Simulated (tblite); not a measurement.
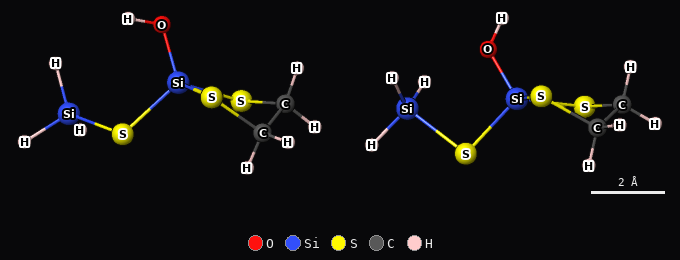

Two geometries of C2H8OS3Si2, drawn at one scale. One is the start of a relaxation, the other its converged end. A ball-and-stick model, seen at a tilt.

Computed with GFN2-xTB geometry optimisation, gas phase in tblite 0.8.0. 

**Which one is relaxed?**

The right one is the relaxed one. The energy falls by 0.625 eV in 216 geometry steps. An H atom moves most after the best rigid fit: 1.42 Å. By element the largest moves are H 1.42 Å, O 0.93 Å, S 0.72 Å, Si 0.52 Å, C 0.22 Å. Among the contacts that change: O–Si 1.680 → 1.625 Å, H–O 0.999 → 0.957 Å, H–Si 1.494 → 1.454 Å, C–H 1.120 → 1.090 Å. Among the angles between lasting bonds that change: Si–S–Si 114.2° → 99.0°, O–Si–S 116.1° → 103.1°, Si–O–H 112.3° → 121.7°. Groups turn about O–Si by about 140°, S–Si by about 30°, S–Si by about 25°. The run took 2.3 s on 1 thread of AMD EPYC 9R45 96-Core Processor, on a shared host.
